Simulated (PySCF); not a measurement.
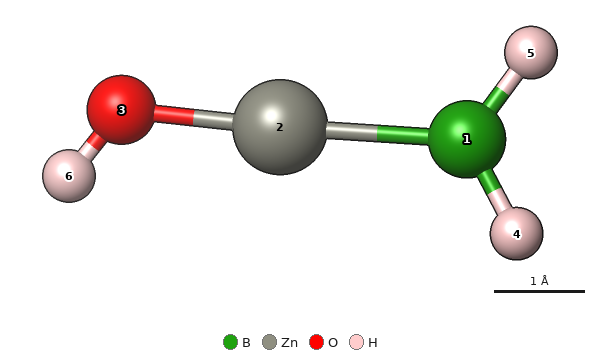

Figure 1. The structure (ball-and-stick view, seen on its broad side; atoms are numbered from 1 in the order of the input). Sticks mark near contacts.

## Single-point calculation of ZnBH3O

ZnBH3O, SMILES [BH2][Zn][OH], computed with CCSD(T)/MINAO, RHF, sfX2C (PySCF 2.14.0).

The geometry was optimised with HF/x2c-SVPall.

Input (job.py):
```python
from pyscf import gto, cc

molecule = gto.M(
    atom='''
B   -1.155294   0.435910  -0.901649
Zn   0.464179  -0.007902   0.359572
O    1.855355  -0.310111   1.446458
H   -1.766618  -0.421979  -1.480740
H   -1.530256   1.562080  -1.090348
H    2.143031  -1.180208   1.665807
''',
    spin=0,
    verbose=3,
    charge=0,
    max_memory=1860,
    basis='minao',
)

mf = molecule.RHF()
mf = mf.x2c()
mf.max_cycle = 100
mf.kernel()

mycc = cc.CCSD(mf, frozen=7)
mycc.kernel()
e_t = mycc.ccsd_t()
energy = mycc.e_tot + e_t
print('E(%s) = %.9f' % ('CCSD(T)', energy))
mf.analyze()
```

Hardware: 1 thread of Intel Xeon (Sapphire Rapids), 16 GiB of memory available, shared host.

Command:
```bash
OMP_NUM_THREADS=1 python job.py
```

The program's output:
```
converged SCF energy = -1892.06777427552
E(CCSD) = -1892.144696531339  E_corr = -0.07692225582357465
CCSD(T) correction = -0.00115166950929799
E(CCSD(T)) = -1892.145848201
**** MO energy ****
MO #1   energy= -357.254679363538  occ= 2
MO #2   energy= -45.485935079174   occ= 2
MO #3   energy= -39.5304933221426  occ= 2
MO #4   energy= -39.5304292348812  occ= 2
MO #5   energy= -39.5277587567297  occ= 2
MO #6   energy= -20.2777100652758  occ= 2
MO #7   energy= -7.69544527135181  occ= 2
MO #8   energy= -5.92591267532175  occ= 2
MO #9   energy= -4.04672318858657  occ= 2
MO #10  energy= -4.04649826286319  occ= 2
MO #11  energy= -4.04326799398257  occ= 2
MO #12  energy= -1.2006903836077   occ= 2
MO #13  energy= -0.926060775760568 occ= 2
MO #14  energy= -0.926011228807571 occ= 2
MO #15  energy= -0.924353077953787 occ= 2
MO #16  energy= -0.923855687023859 occ= 2
MO #17  energy= -0.915796445243539 occ= 2
MO #18  energy= -0.695987298003658 occ= 2
MO #19  energy= -0.535988952024757 occ= 2
MO #20  energy= -0.505291815759121 occ= 2
MO #21  energy= -0.432914122876594 occ= 2
MO #22  energy= -0.401730262257242 occ= 2
MO #23  energy= -0.37320037776961  occ= 2
MO #24  energy= 0.0480869488430786 occ= 0
MO #25  energy= 0.138074585054981  occ= 0
MO #26  energy= 0.504655115013364  occ= 0
MO #27  energy= 0.516741152729242  occ= 0
MO #28  energy= 0.592628753507223  occ= 0
 ** Mulliken atomic charges  **
charge of    0B =     -0.56205
charge of    1Zn =      1.28098
charge of    2O =     -0.86093
charge of    3H =     -0.01641
charge of    4H =     -0.01419
charge of    5H =      0.17259
Dipole moment(X, Y, Z, Debye): -0.04441, -1.37688, -0.05334
```

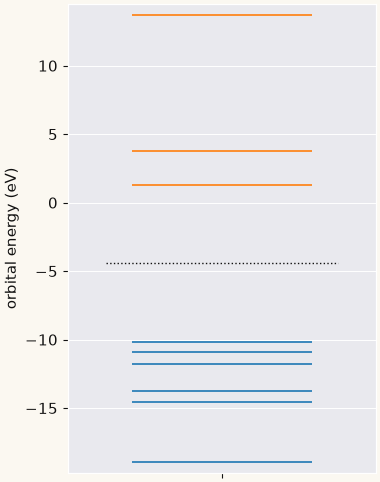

Figure 2. Orbital energies near the frontier (SCF reference); the dotted line parts filled from empty levels, and levels within 0.02 eV of each other stand side by side. Highest filled −10.16 eV, lowest empty 1.31 eV, 11.47 eV apart.

Summary:

- outcome: converged
- total energy: −1892.145848 hartree
- SCF energy: −1892.067774 hartree
- correlation energy: −0.078074 hartree
- (T) correction: −0.001152 hartree
- basis functions: 28
- T1 diagnostic: 0.011
- HOMO of the SCF reference: −10.16 eV
- LUMO of the SCF reference: 1.31 eV
- wall time: 1.9 s
- peak memory: 0.13 GiB
